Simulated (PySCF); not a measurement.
**C4H5B3F4: NMR shifts in solvents**

Aim: the effect of a dielectric continuum on the NMR shifts of C4H5B3F4 (`B[C@]1(B(F)F)CC=C1B(F)F`).

Programs: PySCF 2.14.0, with density-fitted response routines of our own. Each step states its level of theory. These are calculated values for one molecule, in the gas phase or a continuum, unless marked as measured. Atoms count from 0, in the outputs and in this text.

### Step 1. The molecule as given

16 atoms, charge 0, multiplicity 1; geometry from: GFN2-xTB.

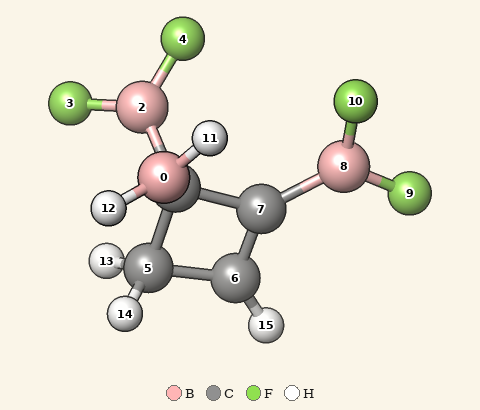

The starting geometry (boron pink, carbon grey, fluorine green, hydrogen white), atoms numbered.

### Step 2. Geometry optimisation at PBE0-D3(BJ)/def2-SVP

What the job is given:

```
{"job": {"xc": "PBE0", "basis": "def2-SVP", "d3": "d3bj", "grid": 1, "kind": "geom"}, "charge": 0, "multiplicity": 1}
B     -0.596559     0.467964     1.737984
C     -0.479525    -0.061293     0.265367
B     -1.582499     0.702104    -0.569830
F     -2.730808     0.145218    -0.903437
F     -1.442785     1.935466    -1.000575
C     -0.397253    -1.600238     0.010100
C      0.941408    -1.322486    -0.588161
C      0.907349     0.009125    -0.391473
B      1.863211     1.174430    -0.687305
F      2.982256     1.009129    -1.373382
F      1.661620     2.410098    -0.276590
H     -0.122806     1.496897     2.012102
H     -1.168212    -0.165997     2.533984
H     -1.140505    -2.000974    -0.677630
H     -0.380566    -2.210976     0.910533
H      1.678075    -1.979522    -1.013097
```

Standard output:

```text
step   0  E = -628.41442747  max force = 0.024392
step   1  E = -628.41793467  max force = 0.003437
step   2  E = -628.41806869  max force = 0.002061
step   3  E = -628.41812904  max force = 0.002481
step   4  E = -628.41817947  max force = 0.001724
step   5  E = -628.41823323  max force = 0.002180
step   6  E = -628.41828084  max force = 0.001289
step   7  E = -628.41831509  max force = 0.001137
step   8  E = -628.41833188  max force = 0.001397
step   9  E = -628.41834577  max force = 0.000814
step  10  E = -628.41834905  max force = 0.000816
step  11  E = -628.41835625  max force = 0.000689
step  12  E = -628.41836272  max force = 0.000341
optimisation converged
```

Run time: 7.9 min. Hardware: 1 thread, shared host.

Relaxation path:

```csv
step,energy from step 0 (eV),largest force component (eV/Å)
0,0.0000,1.2543
1,-0.0954,0.1767
2,-0.0991,0.1060
3,-0.1007,0.1276
4,-0.1021,0.0887
5,-0.1036,0.1121
6,-0.1049,0.0663
7,-0.1058,0.0585
8,-0.1062,0.0718
9,-0.1066,0.0419
10,-0.1067,0.0420
11,-0.1069,0.0354
12,-0.1071,0.0175
```

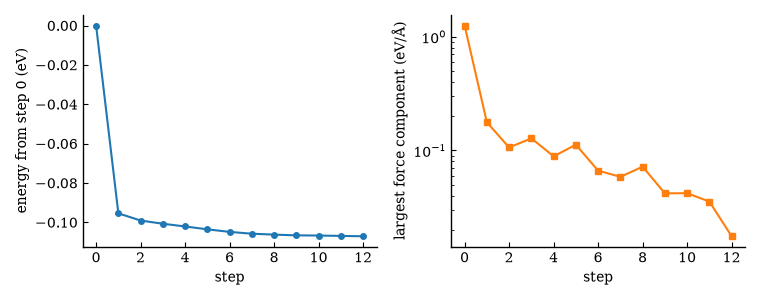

Energy and force, step by step.

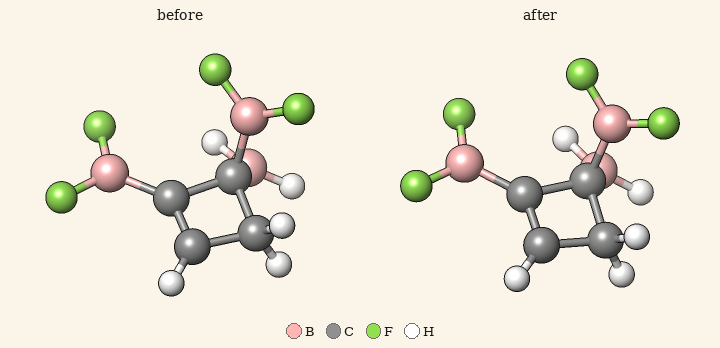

Before and after, at one scale.

Bond lengths before and after, largest changes first:

```
  bond  before (Å)  after (Å)  change (Å)
B0–H11       1.165      1.207      +0.042
B0–H12       1.167      1.209      +0.042
C6–H15       1.075      1.094      +0.019
 B0–C1       1.569      1.555      -0.014
C5–H14       1.088      1.102      +0.014
C5–H13       1.089      1.102      +0.013
 C5–C6       1.492      1.503      +0.011
 C1–B2       1.580      1.570      -0.010
```

The final coordinates are the input of the step that follows.

```csv
at the end point,value
point group (found at 0.08 Å tolerance),C1
rotational constants (GHz),"1.566, 0.822, 0.675"
dipole moment (D),2.64
```

### Step 3. NMR shieldings: PBE0/pcSseg-1 in chloroform

What the job is given:

```
{"job": {"kind": "nmr", "xc": "PBE0", "basis": "pcSseg-1", "solvent": "chloroform", "pop": true}, "charge": 0, "multiplicity": 1}
B     -0.707507     0.623400     1.680879
C     -0.643969     0.029154     0.245089
B     -1.876647     0.656890    -0.497415
F     -2.979705    -0.033421    -0.718848
F     -1.855101     1.896340    -0.943654
C     -0.439315    -1.502609     0.005412
C      0.789691    -1.105808    -0.763940
C      0.645286     0.224230    -0.575225
B      1.485321     1.448839    -0.986683
F      2.581547     1.305535    -1.711281
F      1.153036     2.670666    -0.622256
H     -0.323161     1.750722     1.878999
H     -1.185607    -0.017127     2.588012
H     -1.223865    -2.015013    -0.574947
H     -0.248331    -2.087852     0.919298
H      1.550156    -1.691364    -1.288625
```

Method: GIAO PBE0/pcSseg-1 NMR shielding, non-relativistic, IEF-PCM chloroform.

Standard output:

```text
coarse grid: 15048 points
cycle   1  E = -628.6291553000  dE =  1.488e+00  |g| = 8.400e-01  |ddm| = 3.752e+00
cycle   2  E = -628.5515446031  dE =  7.761e-02  |g| = 1.153e+00  |ddm| = 1.039e+00
cycle   3  E = -628.7439185968  dE = -1.924e-01  |g| = 5.794e-02  |ddm| = 5.799e-01
cycle   4  E = -628.7442742537  dE = -3.557e-04  |g| = 4.444e-02  |ddm| = 8.517e-02
cycle   5  E = -628.7447397051  dE = -4.655e-04  |g| = 8.990e-03  |ddm| = 4.014e-02
cycle   6  E = -628.7447553828  dE = -1.568e-05  |g| = 4.200e-03  |ddm| = 9.679e-03
cycle   7  E = -628.7447598306  dE = -4.448e-06  |g| = 4.736e-04  |ddm| = 3.620e-03
final grid: 151736 points
cycle   8  E = -628.8253094039  dE = -9.577e-05  |g| = 7.070e-03  |ddm| = 3.461e-02
cycle   9  E = -628.8253042463  dE =  5.158e-06  |g| = 8.396e-03  |ddm| = 1.299e-02
cycle  10  E = -628.8253213169  dE = -1.707e-05  |g| = 7.368e-04  |ddm| = 7.197e-03
cycle  11  E = -628.8253214166  dE = -9.968e-08  |g| = 3.311e-04  |ddm| = 8.487e-04
cycle  12  E = -628.8253214378  dE = -2.118e-08  |g| = 1.074e-04  |ddm| = 2.988e-04
cycle  13  E = -628.8253214404  dE = -2.608e-09  |g| = 3.179e-05  |ddm| = 9.112e-05
cycle  14  E = -628.8253214406  dE = -1.914e-10  |g| = 6.163e-06  |ddm| = 2.505e-05
converged SCF energy = -628.8253214406

GIAO shielding tensors (ppm)
atom      isotropic    diamagn.    paramagn.     s11        s22        s33       span
  0 B       17.759     191.522    -173.762    -45.594    -25.258    124.129    169.723
  1 C      119.696     261.007    -141.310     77.016    128.981    153.092     76.076
  2 B       75.375     194.950    -119.575     58.339     79.176     88.609     30.270
  3 F      237.768     467.395    -229.627     69.909    289.060    354.334    284.425
  4 F      236.978     469.385    -232.407     64.741    280.678    365.515    300.775
  5 C      136.595     252.348    -115.753    126.441    131.490    151.855     25.414
  6 C        9.390     255.036    -245.645   -113.621    -11.937    153.729    267.350
  7 C       36.872     257.403    -220.531    -73.870     61.430    123.056    196.927
  8 B       80.978     196.683    -115.705     74.152     83.316     85.467     11.315
  9 F      264.402     467.949    -203.547    104.767    313.875    374.563    269.796
 10 F      263.074     469.902    -206.828    105.880    307.119    376.223    270.343
 11 H       23.670      29.343      -5.673     17.021     26.325     27.665     10.643
 12 H       23.669      28.832      -5.163     17.639     26.475     26.893      9.254
 13 H       27.657      29.881      -2.224     24.289     27.537     31.144      6.854
 14 H       27.716      30.260      -2.544     25.002     25.840     32.306      7.304
 15 H       23.582      31.867      -8.286     22.014     23.458     25.273      3.259
```

Wall time 83 s (1 thread, shared host).

The references, computed at this level on geometries of the same kind, shield at (ppm): ¹H TMS 31.25, ¹³C TMS 185.2, ¹⁹F CFCl3 179.6, ¹¹B BF3·OEt2 101.2. Their shielding less the atom's gives the shift. The references are single molecules in the same continuum. Atoms listed in one row are averaged.

| atoms | environment | σ (ppm) | δ (ppm) |
| --- | --- | --- | --- |
| C6 | alkene CH | 9.4 | 175.8 |
| C7 | fully substituted alkene carbon | 36.9 | 148.3 |
| C1 | allylic fully substituted sp3 carbon bonded to 2 B | 119.7 | 65.5 |
| C5 | allylic sp3 CH2 | 136.6 | 48.6 |
| H15 | hydrogen on an alkene CH | 23.58 | 7.67 |
| H11, H12 | hydrogen on a boron bonded to C | 23.67 | 7.58 |
| H13 | hydrogen on an allylic sp3 CH2 | 27.66 | 3.59 |
| H14 | hydrogen on an allylic sp3 CH2 | 27.72 | 3.53 |
| B0 | boron bonded to C, 2 H | 17.8 | 83.4 |
| B2 | boron bonded to C, 2 F | 75.4 | 25.8 |
| B8 | boron bonded to C, 2 F | 81.0 | 20.2 |
| F3, F4 | fluorine bonded to B | 237.4 | -57.8 |
| F9, F10 | fluorine bonded to B | 263.7 | -84.1 |

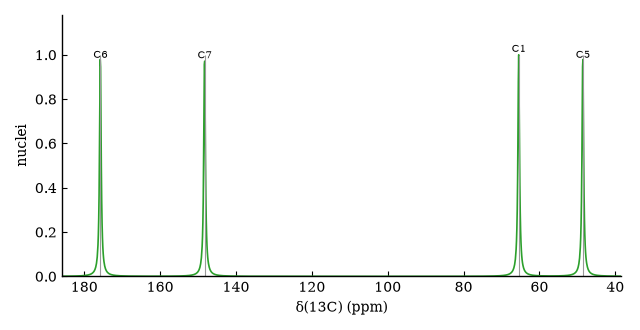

¹³C lines at the computed shifts, without couplings. Lines are broadened to a width of 0.51 ppm (Lorentzian).

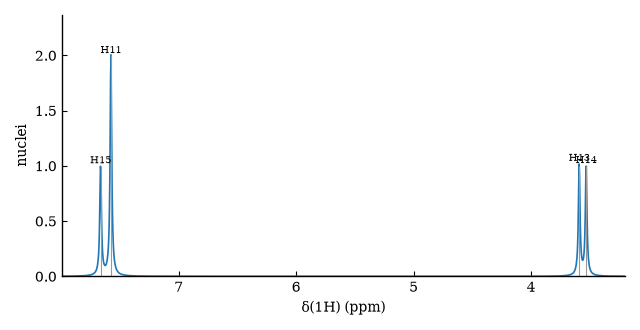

¹H lines at the computed shifts, without couplings. Lines are broadened to a width of 0.02 ppm (Lorentzian).

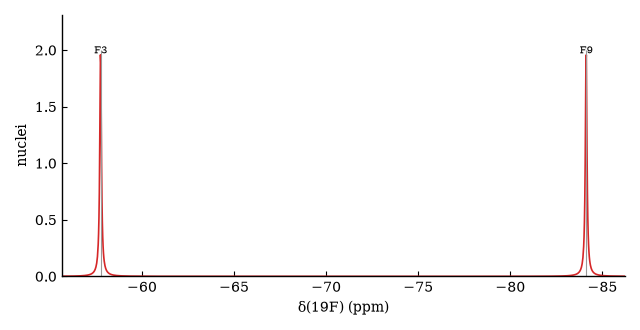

¹⁹F lines at the computed shifts, without couplings. Lines are broadened to a width of 0.11 ppm (Lorentzian).

The run also stored atomic charges by several schemes (e):

```
  atoms  Mulliken    IAO  Hirshfeld  ESP fit
     B0      0.21   0.06       0.15     0.37
     C1     -0.71  -0.27      -0.13    -0.13
     B2      0.84   0.75       0.32     0.67
 F3, F4     -0.29  -0.31      -0.13    -0.29
     C5     -0.04  -0.25      -0.06    -0.28
     C6     -0.12  -0.09      -0.01     0.07
     C7     -0.22  -0.18      -0.09    -0.35
     B8      0.74   0.70       0.30     0.77
F9, F10     -0.29  -0.32      -0.14    -0.32
```

IAO charges:

B0 0.06; C1 -0.27; B2 0.75; F3 -0.31; F4 -0.31; C5 -0.25; C6 -0.09; C7 -0.18; B8 0.70; F9 -0.32; F10 -0.31; H11 0.02; H12 0.02; H13 0.16; H14 0.16; H15 0.17

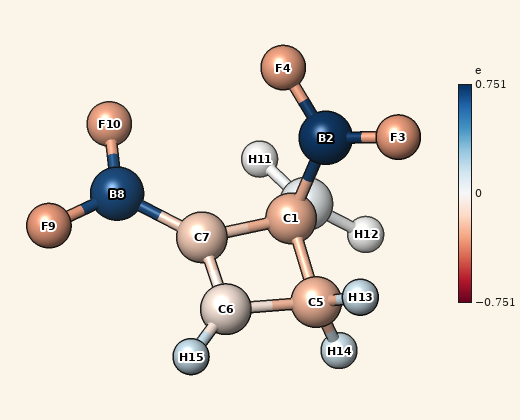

IAO charges, as colours on the atoms.

Mayer bond orders: B0–C1 0.94, C1–B2 0.87, B2–F3 1.12, B2–F4 1.11, C1–C5 1.01, C5–C6 1.05, C6–C7 1.71, C7–B8 1.00, B8–F9 1.12, B8–F10 1.11, C7–C1 0.95.

Ring of atoms C1, C5, C6, C7: NICS(0) -0.8, NICS(1) -2.4, NICS(1)zz 1.5 ppm.

### Step 4. Shielding tensors: PBE0/pcSseg-1 in methanol

Settings changed since step 3:

```diff
@@ -1,2 +1,2 @@
-{"job": {"kind": "nmr", "xc": "PBE0", "basis": "pcSseg-1", "solvent": "chloroform", "pop": true}, "charge": 0, "multiplicity": 1}
+{"job": {"kind": "nmr", "xc": "PBE0", "basis": "pcSseg-1", "solvent": "methanol", "pop": false}, "charge": 0, "multiplicity": 1}
 B     -0.707507     0.623400     1.680879
```

With the program's defaults for keys left out, this is: GIAO PBE0/pcSseg-1 NMR shielding, non-relativistic, IEF-PCM methanol.

Standard output:

```text
coarse grid: 15048 points
cycle   1  E = -628.6319714504  dE =  1.486e+00  |g| = 8.374e-01  |ddm| = 3.751e+00
cycle   2  E = -628.5567209028  dE =  7.525e-02  |g| = 1.143e+00  |ddm| = 1.028e+00
cycle   3  E = -628.7456844979  dE = -1.890e-01  |g| = 5.691e-02  |ddm| = 5.732e-01
cycle   4  E = -628.7460281539  dE = -3.437e-04  |g| = 4.364e-02  |ddm| = 8.208e-02
cycle   5  E = -628.7464776631  dE = -4.495e-04  |g| = 8.462e-03  |ddm| = 3.853e-02
cycle   6  E = -628.7464917357  dE = -1.407e-05  |g| = 3.884e-03  |ddm| = 9.043e-03
cycle   7  E = -628.7464955089  dE = -3.773e-06  |g| = 4.753e-04  |ddm| = 3.306e-03
final grid: 151736 points
cycle   8  E = -628.8270419072  dE = -9.595e-05  |g| = 7.051e-03  |ddm| = 3.461e-02
cycle   9  E = -628.8270370085  dE =  4.899e-06  |g| = 8.322e-03  |ddm| = 1.278e-02
cycle  10  E = -628.8270537771  dE = -1.677e-05  |g| = 7.103e-04  |ddm| = 7.039e-03
cycle  11  E = -628.8270538716  dE = -9.451e-08  |g| = 3.111e-04  |ddm| = 8.032e-04
cycle  12  E = -628.8270538900  dE = -1.838e-08  |g| = 1.034e-04  |ddm| = 2.757e-04
cycle  13  E = -628.8270538924  dE = -2.425e-09  |g| = 2.854e-05  |ddm| = 8.685e-05
cycle  14  E = -628.8270538926  dE = -1.539e-10  |g| = 6.154e-06  |ddm| = 2.277e-05
converged SCF energy = -628.8270538926

GIAO shielding tensors (ppm)
atom      isotropic    diamagn.    paramagn.     s11        s22        s33       span
  0 B       18.104     191.481    -173.377    -45.524    -24.186    124.021    169.545
  1 C      119.937     261.039    -141.103     77.338    129.067    153.405     76.067
  2 B       75.341     194.941    -119.600     57.822     79.147     89.053     31.231
  3 F      239.063     467.452    -228.389     71.950    290.737    354.503    282.553
  4 F      239.257     469.525    -230.268     68.577    283.269    365.925    297.349
  5 C      136.397     252.322    -115.925    126.230    131.153    151.808     25.578
  6 C        7.900     254.893    -246.993   -115.180    -14.947    153.827    269.007
  7 C       37.890     257.640    -219.750    -72.356     62.831    123.194    195.551
  8 B       80.986     196.648    -115.662     73.674     83.315     85.969     12.295
  9 F      265.931     468.051    -202.119    107.785    315.605    374.404    266.618
 10 F      265.591     470.112    -204.520    110.489    309.781    376.504    266.016
 11 H       23.713      29.435      -5.722     17.033     26.401     27.706     10.673
 12 H       23.691      28.848      -5.157     17.695     26.475     26.904      9.209
 13 H       27.611      29.800      -2.189     24.222     27.494     31.115      6.893
 14 H       27.644      30.150      -2.506     24.903     25.770     32.258      7.355
 15 H       23.488      31.771      -8.284     21.904     23.366     25.192      3.288
```

It took 67 s on 1 thread, shared host.

Key values: δ C6 177.6, C7 147.6, C1 65.5, C5 49.1, H15 7.75, H11 7.54 ppm (means over like atoms).

### Step 5. Run by run: NMR shifts

Shifts (ppm) of some atoms, chosen among heavy atoms and hydrogens apart, means over like atoms, with basis size and wall time:

```
                        run     C6     C7    C5   H15   H14     F3     F9  functions  time
PBE0/pcSseg-1 in chloroform  175.8  148.3  48.6  7.67  3.53  -57.8  -84.1        212  83 s
  PBE0/pcSseg-1 in methanol  177.6  147.6  49.1  7.75  3.60  -58.7  -85.3        212  67 s
```

The continuum's effect on the ground state:

| solvent | ε | polarisation energy (Eh) | μ (D) |
| --- | --- | --- | --- |
| chloroform | 4.71 | -0.0050 | 3.39 |
| methanol | 32.61 | -0.0071 | 3.62 |

### Step 6. Summary of results

| quantity | value |
| --- | --- |
| point group | C1 |
| rotational constants (main isotopes) | 1.57, 0.82, 0.68 GHz |
| ¹³C shifts against TMS (PBE0/pcSseg-1, chloroform) | 175.8, 148.3, 65.5, 48.6 ppm |
| ¹H shifts against TMS (PBE0/pcSseg-1, chloroform) | 7.67, 7.58, 3.59, 3.53 ppm |
| ¹¹B shifts against BF3·OEt2 (PBE0/pcSseg-1, chloroform) | 83.4, 25.8, 20.2 ppm |
| ¹⁹F shifts against CFCl3 (PBE0/pcSseg-1, chloroform) | -57.8, -84.1 ppm |
| range of the shift of C6 | 175.8 to 177.6 ppm |

**Reading.** Over 12 steps the energy fell by 0.107 eV; of the bonds of the start, B0–H11 changed most, 1.165 to 1.207 Å. No frequency check was run at this level, so the end point may be a saddle. H15 (hydrogen on an alkene CH) lies farthest downfield among hydrogen, at 7.67 ppm; attached to an sp2 carbon and in the plane of the double bond. At PBE0/pcSseg-1: The widest tensor belongs to F3, F4: span 293 ppm, with a paramagnetic part of -231 ppm. C6 is the most sensitive atom: its shift spreads over 1.8 ppm, from 175.8 (PBE0/pcSseg-1 in chloroform) to 177.6 (PBE0/pcSseg-1 in methanol). The continuum holds electrostatics alone: no hydrogen bonds to the solvent, and the gas-phase geometry is kept.
